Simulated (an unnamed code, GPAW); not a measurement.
# Work function of Ca/Cu(111) at several levels

Wanted: work functions and dipole of Ca/Cu(111), with the cost of each level.

Method: unnamed-code plane waves; slab in vacuum with a dipole correction, relaxation; PAW set soft_1, in the first sound run; inputs show where later runs differ, in GPAW 26.7.0 and the unnamed code.

### 1. Starting point

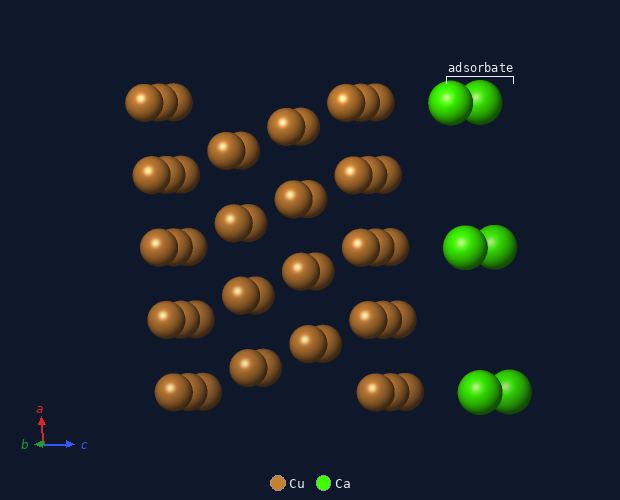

Start, viewed from the side, with the c axis across the page; copper orange, calcium green. 2×1×1 cells are drawn. Some periodic images of atoms are drawn too.

The cell holds 17 atoms: 16 Cu and 1 Ca. Cell: a = 5.105 Å, b = 5.105 Å, c = 23.487 Å, α = 90.0°, β = 90.0°, γ = 60.0°. Vacuum lies along c.

### 2. Relaxation

The atoms are relaxed first, since the surface dipole, and with it the work function, follows the positions of the outer layers. The lowest 12 atoms are held at bulk positions and keep their forces.

The input, input.yaml:

```yaml
crystal:
  lattice:
    - [5.1053109602, 0.0, 0.0]
    - [2.5526554801, 4.4213289857, 0.0]
    - [0.0, 0.0, 23.4867034153]
  atoms:
    - { symbol: Cu, position: [0.0, 0.0, 0.2980409756] }
    - { symbol: Cu, position: [0.1666666666, 0.1666666666, 0.386782015] }
    - { symbol: Cu, position: [0.3333333334, 0.3333333334, 0.4755230543] }
    - { symbol: Cu, position: [0.0, 0.0, 0.5642640936] }
    - { symbol: Cu, position: [0.0, 0.5, 0.2980409756] }
    - { symbol: Cu, position: [0.1666666666, 0.6666666667, 0.386782015] }
    - { symbol: Cu, position: [0.3333333334, 0.8333333334, 0.4755230543] }
    - { symbol: Cu, position: [0.0, 0.5, 0.5642640936] }
    - { symbol: Cu, position: [0.5, 0.0, 0.2980409756] }
    - { symbol: Cu, position: [0.6666666666, 0.1666666666, 0.386782015] }
    - { symbol: Cu, position: [0.8333333334, 0.3333333334, 0.4755230543] }
    - { symbol: Cu, position: [0.5, 0.0, 0.5642640936] }
    - { symbol: Cu, position: [0.5, 0.5, 0.2980409756] }
    - { symbol: Cu, position: [0.6666666666, 0.6666666667, 0.386782015] }
    - { symbol: Cu, position: [0.8333333333, 0.8333333334, 0.4755230543] }
    - { symbol: Cu, position: [0.5, 0.5, 0.5642640936] }
    - { symbol: Ca, position: [0.0, 0.0, 0.7019590244] }
kpoints:
  mp_grid: { grid: [7, 7, 1] }
hamiltonian:
  xc: pbe
  pseudopotentials: { kind: paw, paw: { folder: soft_1 } }
scf:
  occupations: { method: fermi_dirac, width: 0.1 }
efield:
  axis: 3
  dipole_correction: true
  ramp_width: 0.05
relax:
  f_tol: 0.02
  max_steps: 60
  constraints: [{ sites: [0, 1, 2, 4, 5, 6, 8, 9, 10, 12, 13, 14] }]
output:
  write_potential: true
  write_density: true
  volumetric_format: npy
```

The run is started by

```sh
dft run input.yaml --threads 4 --pin off --max-ram 8192MiB --backend cpu --events-out ev --progress --plain --runs-dir out
```

Numbers of over 12 decimals in the logs are rounded to 6 here.

What it wrote:

```text
Engine: dft, x86_64-unknown-linux-gnu
Pseudopotentials: kind: paw
Pseudopotential: Cu, paw, valence charge 19, recommended cutoff 420 eV (normal), soft_1/Cu.paw
Pseudopotential: Ca, paw, valence charge 10, recommended cutoff 420 eV (normal), soft_1/Ca.paw
Functional definition: PBE
  parameter kappa = 0.804
  parameter beta = 0.066725
  exchange = pbe_x(kappa = kappa, mu = beta*pi^2/3)
  correlation = pbe_c(beta = beta)
Crystal: 17 atoms, lattice volume = 530.148 Å³
Basis set: ecut = 420 eV, 10381 PW (Γ), exchange–correlation on 72×72×320 points (8 copies of the dense FFT grid, shifted against one another)
Bands: 189, of which v1, the nominal top of the filled ones, is band 157 counted from 1 (156 counted from 0)
Symmetry: 6 space group operations
Space group: P3m1 (ITA 156), of the structure as read, at distance tolerance 8.1e-5 Å
k-points: 8 of 49 (time reversal used)
Non-local potential: Cu, projectors of the file, l = 0: 3, l = 1: 2, l = 2: 3, l = 3: 1
Non-local potential: Ca, projectors of the file, l = 0: 3, l = 1: 2, l = 2: 2
PAW form: soft (Blöchl's): semilocal exchange-correlation on the pseudo side does not see the compensation charge
PAW one-centre angular grid: Cu, 590 points (default); XC on 64 Gauss nodes
PAW one-centre angular grid: Ca, 110 points (default); XC on 64 Gauss nodes
Initial density: superposition of atomic densities (neutral atoms: chi_scale 0, normalization atom)
Initial wavefunctions: pseudopotential atomic-orbital guess
Functional: x = pbe(κ = 0.804, μ = 0.219515), c = pbe(β = 0.066725)
SCF iter   1: F=—  HF=-107829.909523 eV  |F-HF|=—  |Δ(HF+E_count)|=         —  Δρ=1.47e-1  dr2=7.64e1  ethr=3.10e-3  p=-0.000 e·Å  D=-1.28e-5 V/Å  ΔV_dip=0.00 eV  dr2_dipole=5.49e0  V_vac-E_F(+/−)=4.22/4.22 eV  ⟨swp⟩=7.6  Hψ=6587  notcnv=0  defer=51
efield: sawtooth ramp at fractional position 0.9750 (placed from the atoms, in the widest stretch of the axis that holds none; the zero of the levels goes with the place), width 0.0500; the density the first Hamiltonian is built on has a dipole p = -0.000 e·Å; the dipole correction subtracts the counter field D = -1.28e-5 V/Å, which shifts the + side's vacuum level by +0.00 eV against the − side's; the planar-averaged density in the ramp window peaks in size at 7.3e-5 e/Å³
preconditioner: auto → LDOS  [metal: Δε(μ)=0.029 eV  Ē_g=7.171 eV  σ=0.100 eV  W_gap=0.07  n_scr=126 (ndim 8)  ℏωp=21.9 eV  f_vac=0.541  D(μ)=9.01/eV (n_scr^D=54)  β→1.0]
SCF iter   2: F=—  HF=-107904.833213 eV  |F-HF|=—  |Δ(HF+E_count)|=    7.49e1  Δρ=2.94e-1  dr2=4.12e2  ethr=3.10e-3  p=0.343 e·Å  D=1.17e-1 V/Å  ΔV_dip=-2.75 eV  dr2_dipole=9.70e1  V_vac-E_F(+/−)=1.46/4.20 eV  ⟨swp⟩=4.0  Hψ=4827  notcnv=0  defer=102  recentre
SCF iter   3: F=—  HF=-107817.096297 eV  |F-HF|=—  |Δ(HF+E_count)|=    8.77e1  Δρ=3.08e-2  dr2=7.79e0  ethr=3.10e-3  p=0.109 e·Å  D=3.71e-2 V/Å  ΔV_dip=-0.87 eV  dr2_dipole=2.78e0  V_vac-E_F(+/−)=3.93/4.80 eV  ⟨swp⟩=4.0  Hψ=4045  notcnv=0  defer=119
SCF iter   4: F=—  HF=-107816.473506 eV  |F-HF|=—  |Δ(HF+E_count)|=   6.23e-1  Δρ=2.25e-2  dr2=2.23e0  ethr=2.48e-3  p=0.151 e·Å  D=5.16e-2 V/Å  ΔV_dip=-1.21 eV  dr2_dipole=5.56e-1  V_vac-E_F(+/−)=3.42/4.64 eV  ⟨swp⟩=2.8  Hψ=2526  notcnv=0  defer=101
SCF iter   5: F=—  HF=-107816.166782 eV  |F-HF|=—  |Δ(HF+E_count)|=   3.07e-1  Δρ=8.65e-3  dr2=7.28e-1  ethr=7.09e-4  p=0.177 e·Å  D=6.05e-2 V/Å  ΔV_dip=-1.42 eV  dr2_dipole=3.53e-1  V_vac-E_F(+/−)=3.37/4.79 eV  ⟨swp⟩=2.1  Hψ=2537  notcnv=0  defer=98
SCF iter   6: F=—  HF=-107816.111753 eV  |F-HF|=—  |Δ(HF+E_count)|=   5.50e-2  Δρ=2.99e-3  dr2=7.34e-2  ethr=2.32e-4  p=0.197 e·Å  D=6.73e-2 V/Å  ΔV_dip=-1.58 eV  dr2_dipole=3.74e-2  V_vac-E_F(+/−)=3.19/4.77 eV  ⟨swp⟩=2.1  Hψ=2240  notcnv=0  defer=98
SCF iter   7: F=—  HF=-107816.110851 eV  |F-HF|=—  |Δ(HF+E_count)|=   9.02e-4  Δρ=1.17e-3  dr2=9.36e-3  ethr=2.34e-5  p=0.207 e·Å  D=7.07e-2 V/Å  ΔV_dip=-1.66 eV  dr2_dipole=2.17e-3  V_vac-E_F(+/−)=3.11/4.77 eV  ⟨swp⟩=2.0  Hψ=2301  notcnv=0  defer=98
SCF iter   8: F=—  HF=-107816.110193 eV  |F-HF|=—  |Δ(HF+E_count)|=   6.59e-4  Δρ=6.16e-4  dr2=5.12e-3  ethr=2.98e-6  p=0.208 e·Å  D=7.10e-2 V/Å  ΔV_dip=-1.67 eV  dr2_dipole=2.04e-3  V_vac-E_F(+/−)=3.12/4.78 eV  ⟨swp⟩=2.0  Hψ=2315  notcnv=0  defer=98
SCF iter   9: F=—  HF=-107816.109946 eV  |F-HF|=—  |Δ(HF+E_count)|=   2.47e-4  Δρ=3.19e-4  dr2=8.93e-4  ethr=1.63e-6  p=0.207 e·Å  D=7.08e-2 V/Å  ΔV_dip=-1.66 eV  dr2_dipole=3.32e-4  V_vac-E_F(+/−)=3.13/4.79 eV  ⟨swp⟩=2.2  Hψ=1729  notcnv=0  defer=98
SCF iter  10: F=—  HF=-107816.109942 eV  |F-HF|=—  |Δ(HF+E_count)|=   4.13e-6  Δρ=1.85e-4  dr2=1.23e-4  ethr=2.85e-7  p=0.208 e·Å  D=7.09e-2 V/Å  ΔV_dip=-1.67 eV  dr2_dipole=2.16e-8  V_vac-E_F(+/−)=3.13/4.80 eV  ⟨swp⟩=2.0  Hψ=2053  notcnv=0  defer=98
SCF iter  11: F=—  HF=-107816.109934 eV  |F-HF|=—  |Δ(HF+E_count)|=   7.88e-6  Δρ=7.46e-5  dr2=3.11e-5  ethr=3.92e-8  p=0.208 e·Å  D=7.09e-2 V/Å  ΔV_dip=-1.67 eV  dr2_dipole=1.73e-7  V_vac-E_F(+/−)=3.13/4.80 eV  ⟨swp⟩=2.2  Hψ=2106  notcnv=0  defer=98
SCF iter  12: F=-107816.109943 eV  HF=-107816.109941 eV  |F-HF|=1.25e-6  |Δ(HF+E_count)|=   7.65e-6  Δρ=3.44e-5  dr2=8.31e-6  ethr=3.18e-9  p=0.208 e·Å  D=7.10e-2 V/Å  ΔV_dip=-1.67 eV  dr2_dipole=8.41e-7  V_vac-E_F(+/−)=3.13/4.80 eV  ⟨swp⟩=11.9  Hψ=13330  notcnv=0
WARN: efield: at this solve's end the planar-averaged density reaches 8.67e-5 e/Å³ inside the ramp window [0.9324, 0.0676] (bound 1e-5 e/Å³), and -6.46e-5 e/Å³ on another of its planes; by the running means of the window's planes the mean density over a ramp is at most 2.73e-5 e/Å³, which is held to the bound (the quickstart, § The vacuum guard, A window that rings); the window's nearer edge stands 5.41 Å from this s [...]
SCF 1 converged in 12 iterations: F = -107816.109943 eV  dr2 = 8.31e-6
  greatest PAW one-centre occupation: 1.000 electrons in one spin orbital (limit 2), on the Cu atom at site 12 (counted from 0), in its partial waves of l = 0
relax step   1: F+E_penalty+E_count = -107816.10994263 eV  Δ(F+E_penalty+E_count) = +0.000e0 eV  max|allowed force component| = 1.020e0 eV/Å  Δτ_max = 0.0000 Å  (12 SCF iters, dr2 threshold 1.00e-5 eV, accepted)
Initial density: handed on by an earlier stage of this run
Initial wavefunctions: those handed on with the density
iter 1 solved again at ethr=1.16e-5 eV; its pass at ethr=3.10e-3 eV (dr2=3.64e-2 eV) is discarded
[...]
SCF iter   2: F=—  HF=-107816.800574 eV  |F-HF|=—  |Δ(HF+E_count)|=   1.34e-4  Δρ=2.70e-4  dr2=2.91e-4  ethr=2.09e-7  p=0.269 e·Å  D=9.18e-2 V/Å  ΔV_dip=-2.16 eV  dr2_dipole=7.08e-6  V_vac-E_F(+/−)=2.63/4.78 eV  ⟨swp⟩=2.0  Hψ=2884  notcnv=0  defer=111
SCF iter   3: F=—  HF=-107816.800562 eV  |F-HF|=—  |Δ(HF+E_count)|=   1.21e-5  Δρ=3.17e-4  dr2=3.22e-4  ethr=9.25e-8  p=0.269 e·Å  D=9.18e-2 V/Å  ΔV_dip=-2.16 eV  dr2_dipole=1.77e-7  V_vac-E_F(+/−)=2.63/4.78 eV  ⟨swp⟩=2.0  Hψ=2595  notcnv=0  defer=111
SCF iter   4: F=—  HF=-107816.800523 eV  |F-HF|=—  |Δ(HF+E_count)|=   3.96e-5  Δρ=8.53e-5  dr2=2.95e-5  ethr=9.25e-8  p=0.269 e·Å  D=9.18e-2 V/Å  ΔV_dip=-2.16 eV  dr2_dipole=1.06e-6  V_vac-E_F(+/−)=2.63/4.78 eV  ⟨swp⟩=2.0  Hψ=1961  notcnv=0  defer=111
SCF iter   5: F=—  HF=-107816.800344 eV  |F-HF|=—  |Δ(HF+E_count)|=   1.78e-4  Δρ=4.96e-5  dr2=8.58e-6  ethr=9.40e-9  p=0.269 e·Å  D=9.18e-2 V/Å  ΔV_dip=-2.16 eV  dr2_dipole=5.47e-7  V_vac-E_F(+/−)=2.63/4.78 eV  ⟨swp⟩=2.0  Hψ=2124  notcnv=0  defer=111
SCF iter   6: F=—  HF=-107816.800343 eV  |F-HF|=—  |Δ(HF+E_count)|=   1.37e-6  Δρ=1.10e-5  dr2=8.54e-7  ethr=2.73e-9  p=0.269 e·Å  D=9.18e-2 V/Å  ΔV_dip=-2.16 eV  dr2_dipole=2.84e-7  V_vac-E_F(+/−)=2.63/4.78 eV  ⟨swp⟩=2.0  Hψ=1960  notcnv=0  defer=111
SCF iter   7: F=—  HF=-107816.800343 eV  |F-HF|=—  |Δ(HF+E_count)|=   1.37e-7  Δρ=6.77e-6  dr2=1.61e-7  ethr=2.72e-10  p=0.269 e·Å  D=9.18e-2 V/Å  ΔV_dip=-2.16 eV  dr2_dipole=7.47e-9  V_vac-E_F(+/−)=2.63/4.78 eV  ⟨swp⟩=2.5  Hψ=2616  notcnv=0  defer=111
SCF iter   8: F=-107816.800343 eV  HF=-107816.800343 eV  |F-HF|=2.74e-8  |Δ(HF+E_count)|=   1.26e-8  Δρ=3.00e-6  dr2=3.19e-8  ethr=3.18e-11  p=0.269 e·Å  D=9.18e-2 V/Å  ΔV_dip=-2.16 eV  dr2_dipole=2.30e-10  V_vac-E_F(+/−)=2.63/4.78 eV  ⟨swp⟩=9.9  Hψ=9762  notcnv=0
WARN: efield: at this solve's end the planar-averaged density reaches 4.57e-5 e/Å³ inside the ramp window [0.9324, 0.0676] (bound 1e-5 e/Å³), and -3.37e-5 e/Å³ on another of its planes; by the running means of the window's planes the mean density over a ramp is at most 1.24e-5 e/Å³, which is held to the bound (the quickstart, § The vacuum guard, A window that rings); the window's nearer edge stands 5.41 Å from this s [...]
SCF 7 converged in 8 iterations: F = -107816.800343 eV  dr2 = 3.19e-8
relax step   7: F+E_penalty+E_count = -107816.80034323 eV  Δ(F+E_penalty+E_count) = -3.579e-4 eV  max|allowed force component| = 9.684e-3 eV/Å  Δτ_max = 0.0073 Å  (8 SCF iters, accepted)
NSCF: frozen V_eff on 8 k-points
the band table was solved once a step of the walk had ended and its energy, with any forces and stress, was formed, with the checks that follow a solve (6410 applications of the Hamiltonian). They found nothing against the state; the energy, forces and stress were not computed again (output.eigenvalues in the input reference)
WARN: The output density's exchange-correlation potential varies sharply where the density is thin. Do not read a vacuum level from v_tot or v_xc, or from such a field of the output density. On a cell that repeats whose density bears no net charge and no dipole along the vacuum's axis use v_es (v_loc + v_h of the components); under efield.dipole_correction with no amplitude use v_es + v_field, which holds any externa [...]
SCF converged after 8 iterations
Free energy (F): -107816.800343 eV
Harris-Foulkes:  -107816.800343 eV  (|F-HF|=2.74e-8)
Internal energy: -107816.590933 eV  (E = F + TS)
E sigma→0 (E₀):  -107816.695638 eV
Entropy (-TS):   -0.209410 eV (-12.318 meV/atom)
Fermi energy:    4.279743 eV
Dipole field:    D = 0.091823 V/Å  (p = 0.269023 e·Å, saw-weighted, corrected)
Work function:   Φ+ = 2.6262 eV   Φ− = 4.7829 eV
Levels:          The Fermi level and band energies are counted from a zero that moves with the ramp; work functions are not
Vacuum region:   at the solve's end the planar-averaged density reaches 4.57e-5 e/Å³ inside the ramp window [0.9324, 0.0676] (bound 1e-5 e/Å³), and -3.37e-5 e/Å³ on another of its planes; by the running means of the window's planes the mean density over a ramp is at most 1.24e-5 e/Å³, which is held to the bound (the quickstart, § The vacuum guard, A window that rings)
--- Per-component energies (eV) ---
  E_band       = -9715.121805
  E_kinetic    = 4433.276334
  E_local      = -688876.978489  (includes V_loc(G=0)·N_el)
  E_nonlocal   = 14344.894209
  E_hartree    = 336938.085608
  E_xc         = -1222.392125
  E_vxc        = -1571.288610  (∫ρ·V_xc dr)
  E_paw        = -29919.781902  (= ΣΔE_a)
  E_vpaw       = -11962.394702  (= ΣTr[D̂ρ^β])
  E_aug_tail   = 0.015239  (compensation charges beyond the density's cutoff)
  E_efield     = 0.012351  (sawtooth field / dipole correction)
  E_vefield    = 41.252309  (∫n·V_field dr)
  E_ewald      = 256486.277843
  E_smearing   = -0.209410  (= −TS)
  E_closure    = 0.000000  (closes the sum)
  Σ components = -107816.800343   (vs F -107816.800343, Δ=0.00e0)
--- Forces (eV/Å), atoms counted from 1 ---
  atom   1  Cu    -0.00000000    -0.00000000     0.00901586
  atom   2  Cu     0.00421959     0.00243618     0.01456293
  atom   3  Cu     0.00000000     0.00000000     0.31630408
  atom   4  Cu     0.00000000     0.00000000     0.00968383
  atom   5  Cu     0.00287112    -0.00165764    -0.00093903
  atom   6  Cu    -0.00000000    -0.00487236     0.01456293
  atom   7  Cu     0.27802351    -0.16051695    -0.12751012
  atom   8  Cu     0.00087048    -0.00050257    -0.00149761
  atom   9  Cu    -0.00000000     0.00331528    -0.00093903
  atom  10  Cu    -0.00421959     0.00243618     0.01456293
  atom  11  Cu     0.00000000     0.32103390    -0.12751012
  atom  12  Cu     0.00000000     0.00100514    -0.00149761
  atom  13  Cu    -0.00287112    -0.00165764    -0.00093903
  atom  14  Cu    -0.00000000    -0.00000000     0.02043143
  atom  15  Cu    -0.27802351    -0.16051695    -0.12751012
  atom  16  Cu    -0.00087048    -0.00050257    -0.00149761
  atom  17  Ca    -0.00000000    -0.00000000    -0.00927467
  max |Σ_I F_I| component: 9.02e-6 eV/Å
--- Band table (eV; the first three rows and the last of 8) ---
  k-point 0: bands = [... 153 lower, 3.8434, 3.8434, 3.9346, 4.3304, 4.7611, 4.7611, 4.9731, 5.3773, ... 28 higher]
  k-point 1: bands = [... 153 lower, 3.7212, 3.8062, 3.9456, 3.9995, 4.5403, 4.5899, 4.6957, 4.7967, ... 28 higher]
  k-point 2: bands = [... 153 lower, 3.2713, 3.8219, 4.0388, 4.0536, 4.3556, 4.5221, 4.5334, 5.1981, ... 28 higher]
  k-point 7: bands = [... 153 lower, 2.7432, 3.0082, 3.5280, 3.5614, 4.3733, 5.1261, 5.2600, 5.3210, ... 28 higher]
--- Relaxed structure (7 steps of the walk, 7 accepted, 0 SCFs on fresh bases) ---
  F+E_penalty+E_count = -107816.80034323 eV   max|allowed force component| = 9.684e-3 eV/Å
  atoms:
    - { symbol: Cu, position: [-1.3061447347913529e-17, -3.201335134202249e-17, 0.2980409756] }
    - { symbol: Cu, position: [0.166667, 0.166667, 0.386782015] }
    - { symbol: Cu, position: [0.333333, 0.333333, 0.4755230543] }
    - { symbol: Cu, position: [-1.676648288268968e-17, -3.201335134202249e-17, 0.557010] }
    - { symbol: Cu, position: [-2.7755575615628914e-17, 0.500000, 0.2980409756] }
    - { symbol: Cu, position: [0.166667, 0.666667, 0.386782015] }
    - { symbol: Cu, position: [0.333333, 0.833333, 0.4755230543] }
    - { symbol: Cu, position: [-0.000168093, 0.500084, 0.569543] }
    - { symbol: Cu, position: [0.500000, -1.6774996104001728e-17, 0.2980409756] }
    - { symbol: Cu, position: [0.666667, 0.166667, 0.386782015] }
    - { symbol: Cu, position: [0.833333, 0.333333, 0.4755230543] }
    - { symbol: Cu, position: [0.500084, -0.000168093, 0.569543] }
    - { symbol: Cu, position: [0.500000, 0.500000, 0.2980409756] }
    - { symbol: Cu, position: [0.666667, 0.666667, 0.386782015] }
    - { symbol: Cu, position: [0.833333, 0.833333, 0.4755230543] }
    - { symbol: Cu, position: [0.500084, 0.500084, 0.569543] }
    - { symbol: Ca, position: [-3.1944087371157584e-17, -3.201335134202249e-17, 0.664989] }
```

Run time: 1.9 min. Hardware: 4 threads of Intel Xeon Platinum 8488C (Sapphire Rapids), shared host; peak memory 2.4 GiB; 7.2 min of CPU time.

Step by step:

```csv
step,energy less that of the first step (eV),largest force component (eV/Å)
1,0.0000,1.0196
2,-0.1839,1.0269
3,-0.3975,0.9067
4,-0.5624,0.6018
5,-0.6718,0.2687
6,-0.6900,0.0541
7,-0.6904,0.0097
```

Forces are held to the 6 operations that the run works with; a distortion that breaks them can't arise in this run.

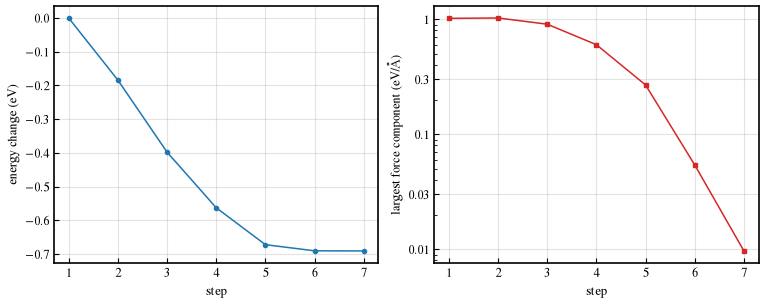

Energy and largest force along the relaxation.

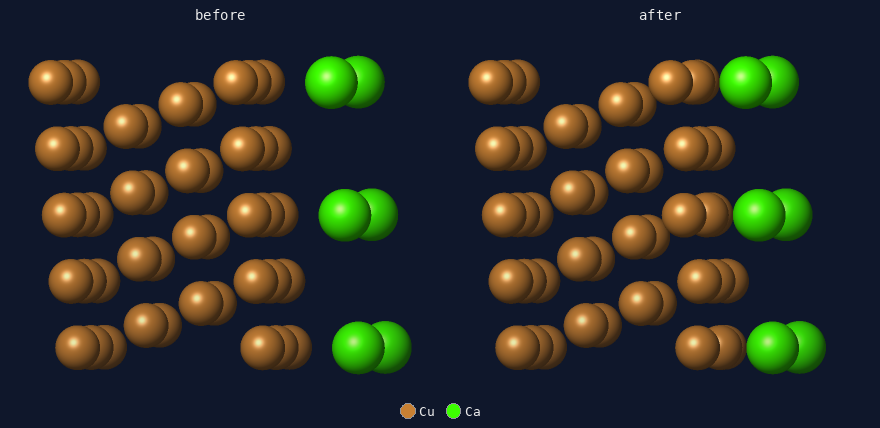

The structure before and after the relaxation, drawn at the same scale.

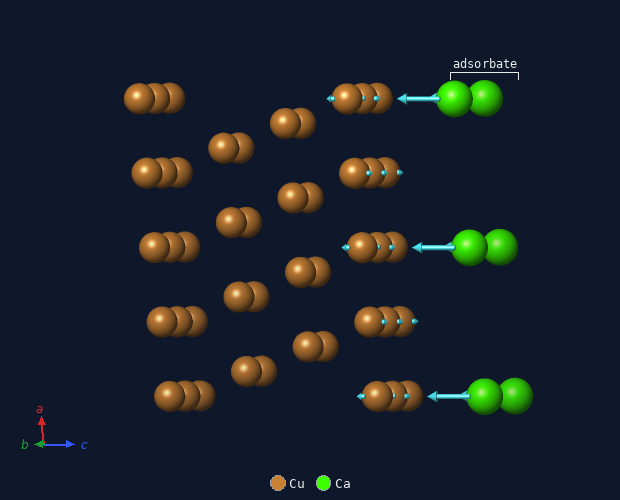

Displacements in the relaxation, exaggerated; the longest in the cell stands for 0.87 Å. 2×1×1 cells are drawn. Some periodic images of atoms are drawn too.

The atoms that moved most (Å):

```csv
atom,dx,dy,dz,length
Ca17,0.000,0.000,-0.868,0.868
Cu4,0.000,0.000,-0.170,0.170
Cu16,0.001,0.000,0.124,0.124
Cu8,-0.001,0.000,0.124,0.124
Cu12,0.000,-0.001,0.124,0.124
```

This step gave:

```
free energy             : -107816.8003 eV
smearing term TS        : 0.2094 eV
symmetry operations     : 6
upper work function     : 2.626 eV
lower work function     : 4.783 eV
dipole along the normal : 0.2690 e·Å
dipole field            : 0.09182 V/Å
vacuum level above      : 6.906 eV
vacuum level below      : 9.063 eV
```

(Part 1 of 3 ends here.)

[Logs are printed without paths, hosts, clocks, repeated set-up lines and the standing remarks that a program may print on its own settings, such as how far it seeks lower states.]

[Hosts, paths, dates, database ids (printed as entryN), source tags and the programs' standing remarks are cut or masked in the printed files.]
